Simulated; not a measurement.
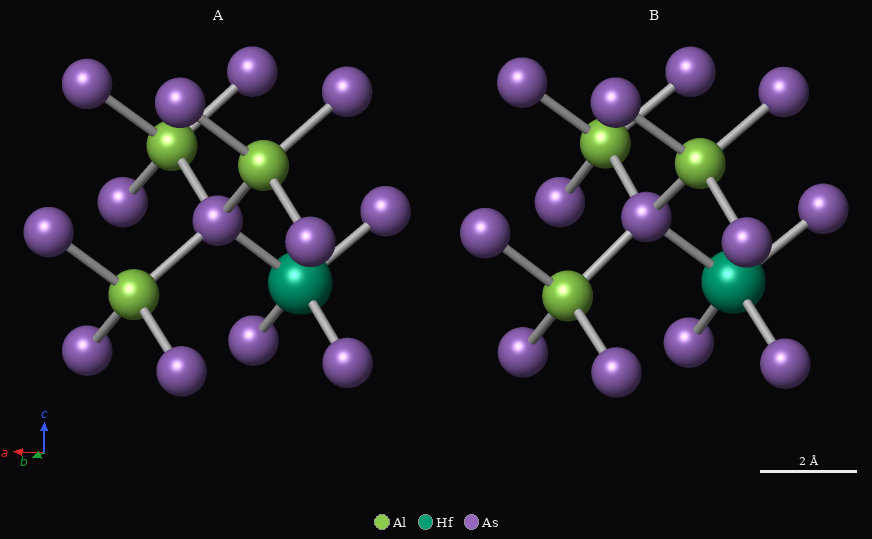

Two geometries of a defect cell of composition Al$_{31}$HfAs$_{32}$ (cell charge −1), drawn at one scale. One is the start of a relaxation, the other its converged end. Style: ball-and-stick. Shown: the atoms within 4.2 Å of the atom that moves most (axes of the cell of the calculation (origin shifted)), from a free direction.

Level of theory: DFT, PBEsol, PAW, plane waves. Set-up: plane-wave cutoff 420 eV; k-point mesh 1 × 1 × 1; mesh shifted by (0.25, 0.25, 0.25); collinear spin; atoms relaxed in a fixed cell; force threshold 0.03 eV/Å; at most 80 steps.

Which of the two is the end point?

Answer. Structure B is the relaxed one. The atoms of the start lie slightly off their symmetric places, so part of the fall in energy undoes that. The largest move is that of an As atom, 0.20 Å along [3 3 2]. By element the largest moves are As 0.20 Å, Al 0.08 Å, Hf 0.07 Å. The cell stays as it was. Near-neighbour distances that change, for instance: As–Hf 2.432 → 2.564 Å, As–Hf 2.474 → 2.572 Å, Al–As 2.505 → 2.451 Å, As–Hf 2.522 → 2.572 Å. Among the angles between lasting bonds that change: As–Al–As 109.4° → 104.6°, As–Al–As 109.1° → 104.4°, Al–As–Al 108.6° → 113.3°. After 3 geometry steps the energy has fallen by 0.669 eV per cell of the calculation. The largest force component goes from 1.2 to 0.019 eV/Å.

Limits of the set-up: the cell is charged, on a uniform background, and energies carry no finite-size correction.

The PBEsol relaxation behind this (64 atoms in its input) needed 11 s on one NVIDIA GB300 GPU, with 8 threads of Arm Neoverse V2. Command: `dft run in.yaml --threads 8 --pin off --max-ram 118750MiB --runs-dir r --events-out ev --progress --plain --backend cuda --devices 0,`. The host was shared with other jobs. The program was a development build.
